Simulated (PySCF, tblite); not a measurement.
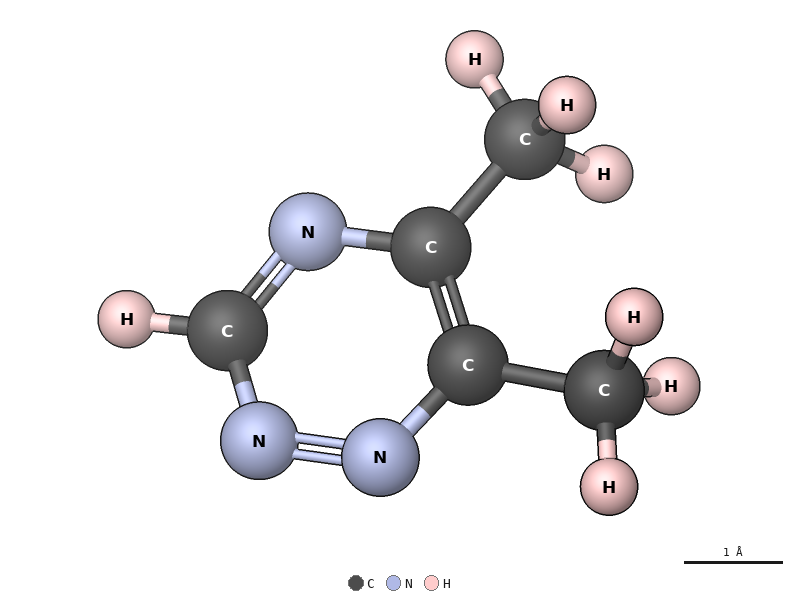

Ball-and-stick drawing of a structure. Double and triple bonds are drawn as two and three sticks.

Computed geometry: GFN2-xTB optimisation. A GFN2-xTB frequency run at this geometry shows a minimum.

Give the formula.

Answer. C₅H₇N₃, 15 atoms: 5 carbon, 7 hydrogen and 3 nitrogen.

How many bonds of each kind are drawn?

Answer. 7 C–H, 4 C–N, 3 C–C, 1 N–N.

Describe its rings.

Answer. Independent rings (smallest set): 1 of 6 members, 1 of them aromatic.

What is the point group of this geometry?

Answer. Cs.

What is its SMILES?

Answer. Cc1ncnnc1C

More results for the same structure follow; atom numbers are the same in all pictures, views and colours differ.

## Geometry

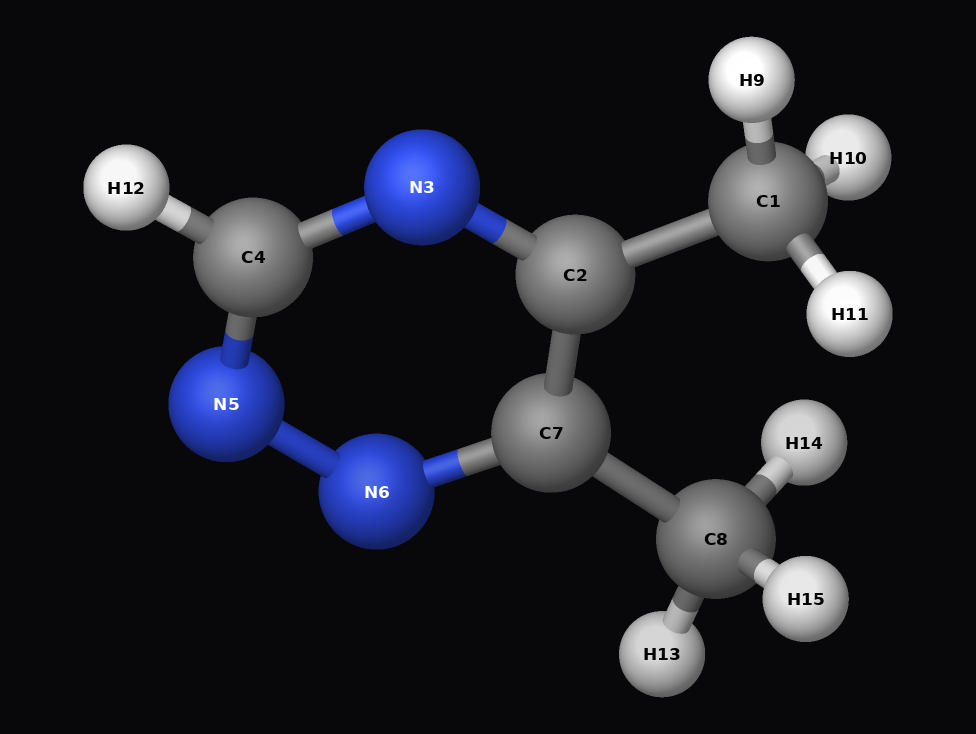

A GFN2-xTB frequency run at this geometry shows a minimum.

Which atoms are bonded, and how long are the bonds?

| bond | length (Å) | order |
| --- | --- | --- |
| C1–C2 | 1.489 | single |
| C1–H9 | 1.086 | single |
| C1–H10 | 1.089 | single |
| C1–H11 | 1.089 | single |
| C2–N3 | 1.322 | aromatic |
| C2–C7 | 1.414 | aromatic |
| N3–C4 | 1.330 | aromatic |
| C4–N5 | 1.313 | aromatic |
| C4–H12 | 1.081 | single |
| N5–N6 | 1.306 | aromatic |
| N6–C7 | 1.321 | aromatic |
| C7–C8 | 1.489 | single |
| C8–H13 | 1.086 | single |
| C8–H14 | 1.089 | single |
| C8–H15 | 1.089 | single |

## Electronic properties

A GFN2-xTB frequency run at this geometry shows a minimum. Properties computed with PBE0/pcSseg-1, gas phase (PySCF 2.14.0).

What is the dipole moment?

Answer. 3.63 D.

What is the HOMO energy (Kohn–Sham orbital)?

Answer. −6.69 eV.

Estimate the LUMO energy (Kohn–Sham orbital).

Answer. −1.71 eV.

## NMR shielding

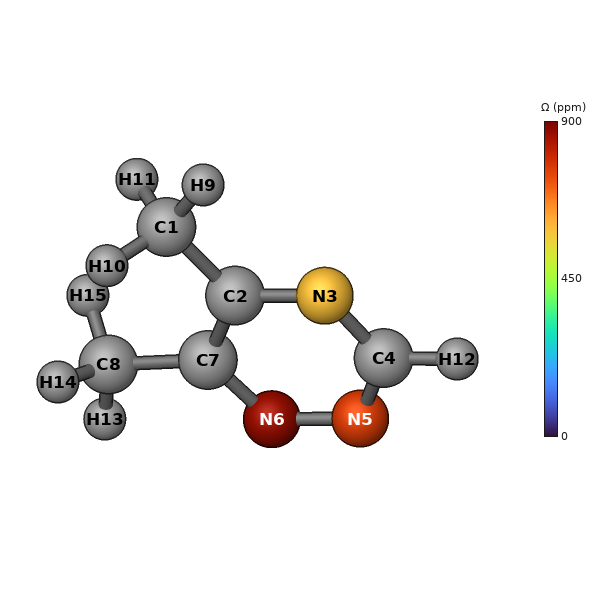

The N atoms are coloured by the span of their shielding tensor. A GFN2-xTB frequency run at this geometry shows a minimum. Method: GIAO PBE0/pcSseg-1 NMR shielding, non-relativistic, gas phase (PySCF 2.14.0). Principal shieldings σ11 ≤ σ22 ≤ σ33, span Ω = σ33 − σ11, skew κ = 3(σiso − σ22)/Ω.

Which N atom has the most anisotropic shielding?

Answer. N6, with a span of 863 ppm.

Give the shielding tensors of the N atoms.

```csv
atom,σ11,σ22,σ33,σiso,Ω,κ
N3,−314.0,−153.7,278.8,−63.0,592.8,0.46
N5,−517.6,−198.8,241.2,−158.4,758.9,0.16
N6,−636.2,−213.5,227.2,−207.5,863.5,0.02
```

Shieldings and span in ppm.

## Charges

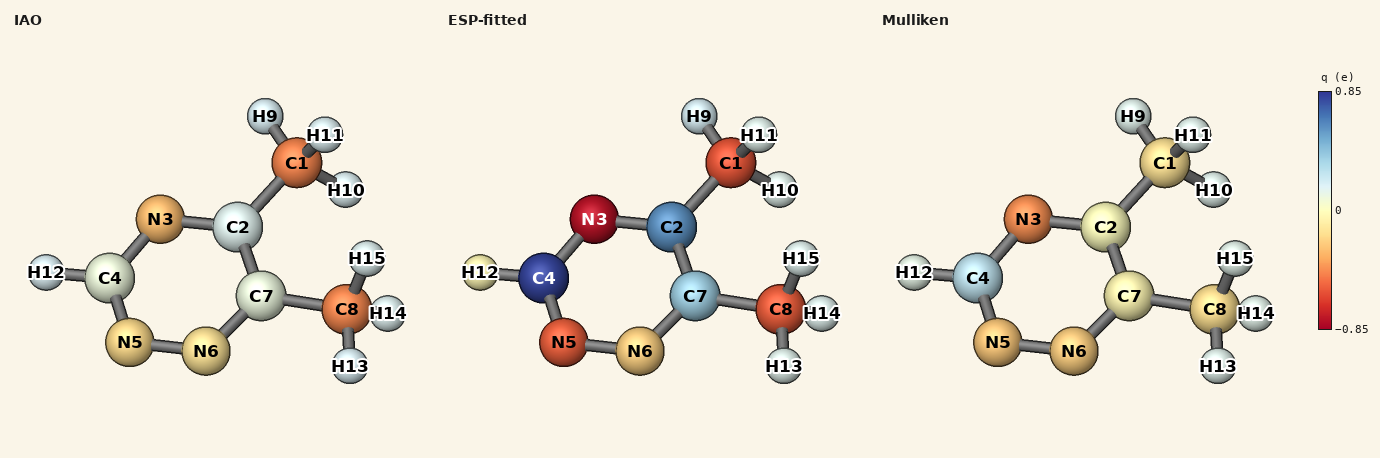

Atomic charges of one calculation by 3 schemes, on one colour scale. A GFN2-xTB frequency run at this geometry shows a minimum. Level of theory: PBE0/pcSseg-1 (PySCF 2.14.0).

Which scheme gives the most polar picture (largest mean size of the charges)?

Answer. The ESP-fitted charges are the largest in size here, and the Mulliken charges the smallest.

On which atom do the schemes disagree most?

Answer. On C4 (from 0.09 to 0.81 e).

List the charges (e), one line for each set of equivalent atoms.

```tsv
atom	IAO	ESP-fitted	Mulliken
C1	−0.44	−0.57	−0.15
C2	0.15	0.59	−0.01
N3	−0.28	−0.78	−0.42
C4	0.09	0.81	0.28
N5	−0.18	−0.54	−0.24
N6	−0.14	−0.22	−0.22
C7	0.10	0.37	−0.05
C8	−0.44	−0.55	−0.16
H9	0.17	0.19	0.14
H10, H11	0.16	0.14	0.14
H12	0.17	−0.03	0.12
H13	0.17	0.14	0.14
H14, H15	0.16	0.15	0.14
```

## Quadrupole coupling

A GFN2-xTB frequency run at this geometry shows a minimum. Electric field gradients from the ground-state density, PBE0/pcSseg-1 (PySCF 2.14.0), non-relativistic apart from any core potentials.

Give the largest field-gradient component, the quadrupole coupling constant and the asymmetry for 14N at N3 (Q = 20.44 mb), 14N at N5 (Q = 20.44 mb), 14N at N6 (Q = 20.44 mb), 2H at H9 (Q = 2.86 mb), 2H at H10 (Q = 2.86 mb), 2H at H12 (Q = 2.86 mb), 2H at H13 (Q = 2.86 mb).

| atom | V_zz (a.u.) | e²qQ/h (MHz) | η |
| --- | --- | --- | --- |
| N3 | −1.117 | −5.37 | 0.48 |
| N5 | −1.268 | −6.09 | 0.13 |
| N6 | −1.318 | −6.33 | 0.25 |
| H9 | 0.312 | 0.210 | 0.01 |
| H10 | 0.311 | 0.209 | 0.03 |
| H12 | 0.317 | 0.213 | 0.05 |
| H13 | 0.312 | 0.209 | 0.01 |

Mulliken values depend strongly on the basis set and can even reverse the polarity of a bond.

Wall times with 15 atoms in the input: PBE0/pcSseg-1 NMR shielding in PySCF, 28 s, on one thread of Arm Neoverse V1. The hosts were shared, so the times are rough.
